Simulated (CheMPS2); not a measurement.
# DMRG/STO-3G run of [NO2]− (nitrite)

What is the vertical singlet–triplet gap of [NO2]− (nitrite) at DMRG/STO-3G? 

Program for the calculation: CheMPS2 1.8.12.

2 further runs of the same task are left out: 2 set aside as unsound or not needed.

**1. The system as given**

[NO2]−: 3 atoms, total charge -1, spin state singlet. As SMILES, `O=N[O-]`. The shape is that of a GFN2-xTB optimisation.

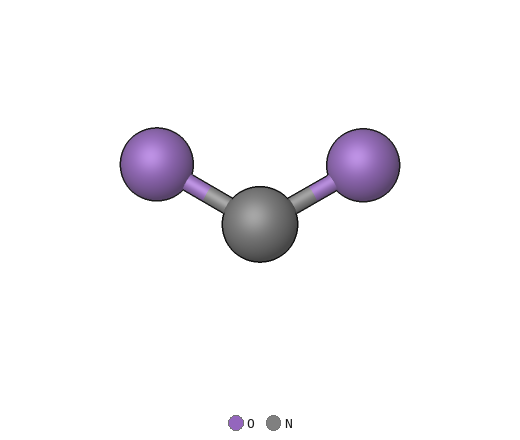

The structure, seen from a chosen angle (oxygen purple, nitrogen grey).

**2. The energy at DMRG/STO-3G**

The input, integrals.py:

```python
from pyscf import ao2mo, cc, dft, gto, mcscf, mp, scf
from pyscf.tools import fcidump

geom = """
O      0.332300     1.015250     0.295330
N      0.330220    -0.248730     0.154080
O     -0.662520    -0.766520    -0.449410
"""
mol = gto.M(
    atom=geom,
    basis="sto-3g",
    charge=-1,
    verbose=3,
    max_memory=2000,
)
print("basis functions          = %d" % (mol.nao))
mf = scf.RHF(mol)
mf.conv_tol = 1e-10
mf.max_cycle = 200
mf.kernel()
if not mf.converged:
    mf = mf.newton().run(mf.mo_coeff, mf.mo_occ)
print(f"E(HF)                    = {mf.e_tot:.10f}")
# single-reference ladder for comparison
ref = mf
pt = mp.MP2(ref, frozen=3).run()
mycc = cc.CCSD(ref, frozen=3)
mycc.max_cycle = 150
mycc.kernel()
print("E(MP2)                   = %.10f" % (pt.e_tot))
if mycc.converged:
    print(f"E(CCSD)                  = {mycc.e_tot:.10f}")
    print("CCSD(T) total energy     = %.10f" % (mycc.e_tot + mycc.ccsd_t()))
    print(f"T1                       = {mycc.get_t1_diagnostic():.4f}")
# a few density functionals on the same geometry and basis
ks = dft.RKS(mol, xc="tpss").set(conv_tol=1e-9, verbose=3).run()
if ks.converged:
    print("E(TPSS)                  = %.8f" % (ks.e_tot))
ks = dft.RKS(mol, xc="pbe0").set(conv_tol=1e-9, verbose=3).run()
if ks.converged:
    print("E(PBE0)                  = %.8f" % (ks.e_tot))
ks = dft.RKS(mol, xc="bhandhlyp").set(conv_tol=1e-9, verbose=3).run()
if ks.converged:
    print(f"E(BHLYP)                 = {ks.e_tot:.8f}")
# write the integrals of the correlated orbitals
cas = mcscf.CASCI(mf, 12, 18)
h1, ecore = cas.get_h1eff()
fcidump.from_integrals("FCIDUMP", h1, cas.get_h2eff(), 12, 18, nuc=ecore, ms=0)
# exact diagonalisation in the same space
ci = mcscf.CASCI(mf, 12, (9, 9))
ci.fix_spin_(ss=0)
ci.fcisolver.conv_tol = 1e-10
ci.fcisolver.max_cycle = 200
ci.kernel()
print("E(FCI)                   = %.10f" % (ci.e_tot))
```

The input, dmrg.input:

```
FCIDUMP = FCIDUMP
GROUP = 0
MULTIPLICITY = 1
NELECTRONS = 18
IRREP = 0
EXCITATION = 0
SWEEP_STATES = 12, 25, 50, 100, 100
SWEEP_ENERGY_CONV = 1e-04, 1e-04, 1e-04, 1e-04, 1e-06
SWEEP_MAX_SWEEPS = 2, 3, 2, 3, 6
SWEEP_NOISE_PREFAC = 0.5, 0.05, 0.05, 0.005, 0.0
SWEEP_DVDSON_RTOL = 3e-05, 3e-05, 3e-05, 3e-05, 3e-06
NOCC = 0
NACT = 12
NVIR = 0
MOLCAS_FIEDLER = TRUE
PRINT_CORR = FALSE
TMP_FOLDER = .
```

Started as:

```sh
$ python integrals.py && chemps2 --file=dmrg.input
```

The log of the run:

```text
$ python integrals.py
basis functions          = 15
converged SCF energy = -201.161873192379
E(HF)                    = -201.1618731924
E(RMP2) = -201.31759575731  E_corr = -0.155722564931075
E(SCS-RMP2) = -201.318204779306  E_corr = -0.156331586926674
E(CCSD) = -201.3314657699319  E_corr = -0.1695925775524938
E(MP2)                   = -201.3175957573
E(CCSD)                  = -201.3314657699
CCSD(T) correction = -0.0125653314710039
CCSD(T) total energy     = -201.3440311014
T1                       = 0.0226
converged SCF energy = -202.220341941257
E(TPSS)                  = -202.22034194
converged SCF energy = -201.971020428884
E(PBE0)                  = -201.97102043
converged SCF energy = -202.055666292291
E(BHLYP)                 = -202.05566629
CASCI E = -201.346723635066  E(CI) = -73.9478574538202  S^2 = 0.0000000
E(FCI)                   = -201.3467236351

$ chemps2 --file=dmrg.input

Running chemps2 version 1.8.12 () with the following options:

   FCIDUMP            = FCIDUMP
   GROUP              = c1
   MULTIPLICITY       = 1
   NELECTRONS         = 18
   IRREP              = A
   EXCITATION         = 0
   SWEEP_STATES       = [ 12 ; 25 ; 50 ; 100 ; 100 ]
   SWEEP_ENERGY_CONV  = [ 0.0001 ; 0.0001 ; 0.0001 ; 0.0001 ; 1e-06 ]
   SWEEP_MAX_SWEEPS   = [ 2 ; 3 ; 2 ; 3 ; 6 ]
   SWEEP_NOISE_PREFAC = [ 0.5 ; 0.05 ; 0.05 ; 0.005 ; 0 ]
   SWEEP_DVDSON_RTOL  = [ 3e-05 ; 3e-05 ; 3e-05 ; 3e-05 ; 3e-06 ]
   NOCC               = [ 0 ]
   NACT               = [ 12 ]
   NVIR               = [ 0 ]
   MOLCAS_2RDM        =
   MOLCAS_3RDM        =
   MOLCAS_F4RDM       =
   MOLCAS_FOCK        =
   MOLCAS_FIEDLER     = TRUE
   MOLCAS_MPS         = FALSE
   MOLCAS_STATE_AVG   = FALSE
   PRINT_CORR         = FALSE
   TMP_FOLDER         = .

[... 31 lines left out ...]
***     Minimum energy           = -200.963663712616
[... 25 lines left out ...]
***     Minimum energy           = -201.293983146305
[... 7 lines left out ...]
***     Minimum energy           = -201.334264588317
[... 6 lines left out ...]
***     Minimum energy           = -201.338826927359
[... 8 lines left out ...]
***     Maximum discarded weight during the last sweep     = 0.000686104915232289
[... 6 lines left out ...]
***     Maximum discarded weight = 1.97189507942791e-05
[... 6 lines left out ...]
***     Maximum discarded weight = 0.000141728762374008
[... 7 lines left out ...]
***     Maximum discarded weight = 0.000140018877247571
[... 6 lines left out ...]
***     Maximum discarded weight = 0.000146502725043453
[... 7 lines left out ...]
***     Maximum discarded weight = 0.000136987563097612
[... 6 lines left out ...]
***     Maximum discarded weight = 0.000137439517673408
[... 13 lines left out ...]
***     Minimum energy           = -201.346348088537
[... 6 lines left out ...]
***     Minimum energy           = -201.346535369657
[... 7 lines left out ...]
***     Minimum energy           = -201.346604494209
[... 6 lines left out ...]
***     Minimum energy           = -201.34661111384
[... 8 lines left out ...]
***     Maximum discarded weight during the last sweep     = 1.66382220968593e-05
[... 6 lines left out ...]
***     Maximum discarded weight = 4.33930437695981e-14
[... 6 lines left out ...]
***     Maximum discarded weight = 2.275573758502e-08
[... 6 lines left out ...]
***     Minimum energy           = -201.346723588632
***     Maximum discarded weight = 3.1985913165478e-08
******************************************************************
[... 10 site updates ...]
******************************************************************
***  Information on right sweep 1 of instruction 3:
***     Elapsed wall time        = 0.393253 seconds
***     Minimum energy           = -201.346723588896
***     Maximum discarded weight = 3.20062792047483e-08
***     Energy difference with respect to previous leftright sweep = 5.84780480039626e-07
******************************************************************
***  Information on completed instruction 3:
***     The reduced virtual dimension DSU(2)               = 100
***     The total number of reduced MPS variables          = 17842
***     Minimum energy encountered during all instructions = -201.346723588896
***     Minimum energy encountered during the last sweep   = -201.346723588896
***     Maximum discarded weight during the last sweep     = 3.20062792047483e-08
******************************************************************
[... 10 site updates ...]
******************************************************************
***  Information on left sweep 0 of instruction 4:
***     Elapsed wall time        = 0.646183 seconds
***     Minimum energy           = -201.346723589681
***     Maximum discarded weight = 3.20593007335155e-08
******************************************************************
[... 10 site updates ...]
******************************************************************
***  Information on right sweep 0 of instruction 4:
***     Elapsed wall time        = 0.539797 seconds
***     Minimum energy           = -201.346723589711
***     Maximum discarded weight = 3.20683818335499e-08
***     Energy difference with respect to previous leftright sweep = 1.22781784739345e-11
******************************************************************
***  Information on completed instruction 4:
***     The reduced virtual dimension DSU(2)               = 100
***     The total number of reduced MPS variables          = 17890
***     Minimum energy encountered during all instructions = -201.346723589711
***     Minimum energy encountered during the last sweep   = -201.346723589711
***     Maximum discarded weight during the last sweep     = 3.20683818335499e-08
******************************************************************
```

It took 14 s on 1 thread of Arm Neoverse V1, shared host; peak memory 0.16 GiB.

**3. The triplet: a single-point energy at DMRG/STO-3G**

The input, prepare.py:

```python
from pyscf import ao2mo, cc, dft, gto, mcscf, mp, scf
from pyscf.tools import fcidump

geom = """
O      0.62795599     1.91854445     0.55809282
N      0.62402536    -0.47003158     0.29116900
O     -1.25198135    -1.44851287    -0.84926182
"""
mol = gto.M(
    atom=geom,
    basis="sto-3g",
    unit="bohr",
    charge=-1,
    spin=2,
    verbose=3,
)
print("nao: %d" % (mol.nao))
mf = scf.ROHF(mol)
mf.conv_tol = 1e-10
mf.max_cycle = 200
mf.kernel()
if not mf.converged:
    mf = mf.newton().run(mf.mo_coeff, mf.mo_occ)
print("E(HF): %.10f" % (mf.e_tot))
ref = scf.UHF(mol).run(mf.make_rdm1(), conv_tol=1e-10)
pt = mp.MP2(ref, frozen=3).run()
mycc = cc.CCSD(ref, frozen=3)
mycc.max_cycle = 150
mycc.kernel()
print("MP2 total energy: %.10f" % (pt.e_tot))
if mycc.converged:
    print("CCSD total energy: %.10f" % (mycc.e_tot))
    print(f"CCSD(T) total energy: {mycc.e_tot + mycc.ccsd_t():.10f}")
ks = dft.UKS(mol, xc="tpss").set(conv_tol=1e-9, verbose=3).run(mf.make_rdm1())
if ks.converged:
    print(f"E(TPSS): {ks.e_tot:.8f}")
ks = dft.UKS(mol, xc="pbe0").set(conv_tol=1e-9, verbose=3).run(mf.make_rdm1())
if ks.converged:
    print("E(PBE0): %.8f" % (ks.e_tot))
ks = dft.UKS(mol, xc="bhandhlyp").set(conv_tol=1e-9, verbose=3).run(mf.make_rdm1())
if ks.converged:
    print("E(BHLYP): %.8f" % (ks.e_tot))
cas = mcscf.CASCI(mf, 12, 18)
h1, ecore = cas.get_h1eff()
fcidump.from_integrals("FCIDUMP", h1, cas.get_h2eff(), 12, 18, nuc=ecore, ms=2)
ci = mcscf.CASCI(mf, 12, (10, 8))
ci.fix_spin_(ss=2)
ci.fcisolver.conv_tol = 1e-10
ci.fcisolver.max_cycle = 200
ci.kernel()
print(f"FCI energy: {ci.e_tot:.10f}")
```

The input, chemps2.input:

```
FCIDUMP = FCIDUMP
GROUP = 0
MULTIPLICITY = 3
NELECTRONS = 18
IRREP = 0
EXCITATION = 0
SWEEP_STATES = 50, 75, 100, 100
SWEEP_ENERGY_CONV = 1e-05, 1e-05, 1e-05, 1e-07
SWEEP_MAX_SWEEPS = 4, 4, 4, 6
SWEEP_NOISE_PREFAC = 0.05, 0.05, 0.005, 0.0
SWEEP_DVDSON_RTOL = 1e-04, 1e-04, 1e-04, 1e-05
NOCC = 0
NACT = 12
NVIR = 0
MOLCAS_FIEDLER = TRUE
PRINT_CORR = TRUE
TMP_FOLDER = .
```

Started as:

```sh
$ python prepare.py && chemps2 --file=chemps2.input
```

The log of the run:

```text
$ python prepare.py
nao: 15
converged SCF energy = -201.118064658187
E(HF): -201.1180646582
converged SCF energy = -201.125251318493  <S^2> = 2.0238741  2S+1 = 3.015874
E(UMP2) = -201.234530791694  E_corr = -0.109279473200975
E(SCS-UMP2) = -201.220848941909  E_corr = -0.0955976234160652
E(UCCSD) = -201.2586802394164  E_corr = -0.1334289209230702
MP2 total energy: -201.2345307917
CCSD total energy: -201.2586802394
UCCSD(T) correction = -0.00637783053887189
CCSD(T) total energy: -201.2650580700

WARN: HOMO 0.426180651151597 >= LUMO 0.38669333737934

WARN: HOMO 0.454847455846332 >= LUMO 0.391662042260619

WARN: HOMO 0.43295240831286 >= LUMO 0.387163438077559

WARN: HOMO 0.4322883174917 >= LUMO 0.386247584368973

WARN: HOMO 0.432315266850491 >= LUMO 0.386258279881953

WARN: HOMO 0.432399713636625 >= LUMO 0.386302166444336

WARN: HOMO 0.432399060357415 >= LUMO 0.386310413962881

WARN: HOMO 0.432398837706303 >= LUMO 0.38630977490056

WARN: HOMO 0.432398804609027 >= LUMO 0.386309651221959

converged SCF energy = -202.154058005724  <S^2> = 2.0017397  2S+1 = 3.0011596
E(TPSS): -202.15405801
converged SCF energy = -201.90993172342  <S^2> = 2.0042336  2S+1 = 3.0028211
E(PBE0): -201.90993172
converged SCF energy = -202.001218698394  <S^2> = 2.0089802  2S+1 = 3.0059808
E(BHLYP): -202.00121870
CASCI E = -201.267699678669  E(CI) = -73.8689596049785  S^2 = 2.0000000
FCI energy: -201.2676996787

$ chemps2 --file=chemps2.input

Running chemps2 version 1.8.12 () with the following options:

[... 56 lines left out ...]
***     Maximum discarded weight = 0
[... 25 lines left out ...]
***     Maximum discarded weight = 3.32245494474617e-05
[... 7 lines left out ...]
***     Maximum discarded weight = 0.000126966997847937
[... 6 lines left out ...]
***     Maximum discarded weight = 0.000120451244839948
[... 7 lines left out ...]
***     Maximum discarded weight = 0.000115681938349431
[... 6 lines left out ...]
***     Maximum discarded weight = 0.000115645445203063
[... 13 lines left out ...]
***     Minimum energy           = -201.267564248711
[... 6 lines left out ...]
***     Minimum energy           = -201.267635009933
[... 7 lines left out ...]
***     Minimum energy           = -201.267665786156
[... 6 lines left out ...]
***     Minimum energy           = -201.267665863943
[... 8 lines left out ...]
***     Maximum discarded weight during the last sweep     = 1.57229169704697e-05
[... 6 lines left out ...]
***     Maximum discarded weight = 1.03079702118467e-06
[... 6 lines left out ...]
***     Maximum discarded weight = 1.0486294421667e-06
[... 7 lines left out ...]
***     Maximum discarded weight = 1.05956166311502e-06
[... 6 lines left out ...]
***     Maximum discarded weight = 1.05586916686477e-06
[... 13 lines left out ...]
***     Minimum energy           = -201.267695299698
[... 6 lines left out ...]
***     Minimum energy           = -201.267695299648
[... 8 lines left out ...]
***     Maximum discarded weight during the last sweep     = 1.0601511828785e-06
[... 61 lines left out ...]
   Columns 1 to 8

    0.006604    0.000626    0.000218    0.000805    0.000833    0.000722    0.000411    0.000505
    0.000626    0.007993    0.000222    0.000725    0.000778    0.000671    0.000894    0.001125
    0.000218    0.000222    0.011120    0.001549    0.001295    0.002398    0.000255    0.000329
[... 8 lines of this table left out ...]
   -0.002860   -0.005280   -0.005458   -0.006541   -0.007762   -0.025268   -0.004693   -0.009518

   Columns 9 to 12

   -0.000758   -0.001223   -0.005884   -0.002860
   -0.001738   -0.001627   -0.004390   -0.005280
   -0.003750   -0.001813   -0.006364   -0.005458
[... 8 lines of this table left out ...]
    0.003141    0.009751    0.006518    0.047970

--------------------------------------------------------
Singlet diradical correlation function = < d_i,up d_j,down > + < d_i,down d_j,up > - < d_i,up > * < d_j,down > - < d_i,down > * < d_j,up >
Hamiltonian index order is used!

   Columns 1 to 8

   -0.000011    0.000618    0.000198    0.000653    0.000754    0.000660    0.000291    0.000406
    0.000618   -0.000018    0.000088    0.000530    0.000580    0.000753    0.000615    0.000830
    0.000198    0.000088   -0.000033    0.000759    0.000795    0.001938    0.000048    0.000112
[... 8 lines of this table left out ...]
    0.001229    0.002381    0.001425    0.002478    0.002881    0.014522    0.001539    0.002920

   Columns 9 to 12

   -0.000439   -0.000752    0.001896    0.001229
   -0.000777   -0.000876    0.001903    0.002381
   -0.002090   -0.000951    0.002238    0.001425
[... 8 lines of this table left out ...]
   -0.002659   -0.005810    0.004897   -0.000521

--------------------------------------------------------
Two-orbital mutual information = 0.5 * ( s1(i) + s1(j) - s2(i,j) ) * ( 1 - delta(i,j) )
Hamiltonian index order is used!

   Columns 1 to 8

    0           0.001413    0.001704    0.001040    0.001854    0.001018    0.000364    0.000374
    0.001413    0           0.000506    0.000771    0.000730    0.001658    0.000708    0.001290
    0.001704    0.000506    0           0.001536    0.001275    0.003159    0.000325    0.000193
[... 8 lines of this table left out ...]
    0.003289    0.007838    0.006319    0.006020    0.006935    0.041553    0.002739    0.007868

   Columns 9 to 12

    0.001225    0.000734    0.007962    0.003289
    0.001606    0.000965    0.005023    0.007838
    0.003423    0.000943    0.006995    0.006319
[... 8 lines of this table left out ...]
    0.009060    0.006726    0.006266    0

--------------------------------------------------------
```

It took 19 s on 1 thread of Arm Neoverse V1, shared host; peak memory 0.16 GiB.

**4. What came out**

At DMRG/STO-3G, 3 core orbitals frozen:

```
                                          quantity          value
                  run 1, DMRG/STO-3G: total energy  -201.34672 Eh
run 1, DMRG/STO-3G: T1 diagnostic of the CCSD step          0.023
                             triplet: total energy  -201.26770 Eh
  vertical energy of the triplet above the singlet       2.150 eV
```

At this shape the triplet lies 2.15 eV (50 kcal/mol) above the singlet. In a minimal basis such a difference can be off by several eV, whatever the method. The T1 diagnostic (run 1, DMRG/STO-3G) of 0.023 is above the customary mark for such species, so a single reference may not serve.
